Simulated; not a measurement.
```yaml
atoms:
  - { symbol: Al, position_ang: [-0.8523, -0.0936, -0.7333] }
  - { symbol: C, position_ang: [0.7217, 0.6385, 0.5464] }
  - { symbol: N, position_ang: [-0.5284, -1.6608, -0.2334] }
  - { symbol: H, position_ang: [0.3806, -0.5865, 0.4164] }
  - { symbol: Cl, position_ang: [-1.7414, 1.5089, -1.7330] }
  - { symbol: H, position_ang: [0.0879, 1.3294, 1.1095] }
  - { symbol: H, position_ang: [1.2337, 1.1717, -0.2602] }
  - { symbol: H, position_ang: [1.5061, 0.3130, 1.2345] }
  - { symbol: H, position_ang: [-0.8078, -2.6208, -0.3470] }
```

A transition-state structure; geometry: PBE0-D4/def2-TZVP.

Computed with RKS PBE0-D4/def2-TZVPP.

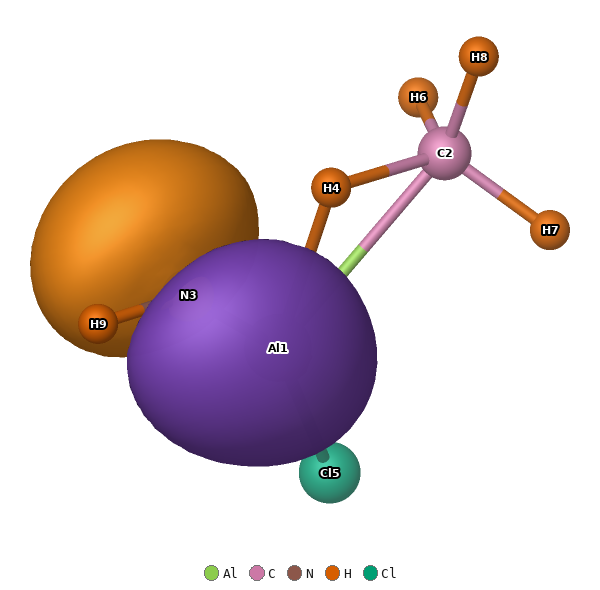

CH5AlClN. The HOMO at ±0.15 Å⁻³ᐟ² (orange and purple are the two phases), seen at an oblique angle.

### Describe this orbital and give its energy.

It lies mainly on N3 (about 70 %) and Al1 (about 20 %). Its energy is −6.54 eV.

Cost: the PBE0-D4/def2-TZVPP run behind this (9 atoms in its input) took 2 s (wall time) on 4 threads of Arm Neoverse V2. Launch command: `dft run in.yaml --threads 4 --pin off --events-out ev --progress --plain --max-ram 9574MiB`. The host was shared, so the time is rough. The program was a development build.
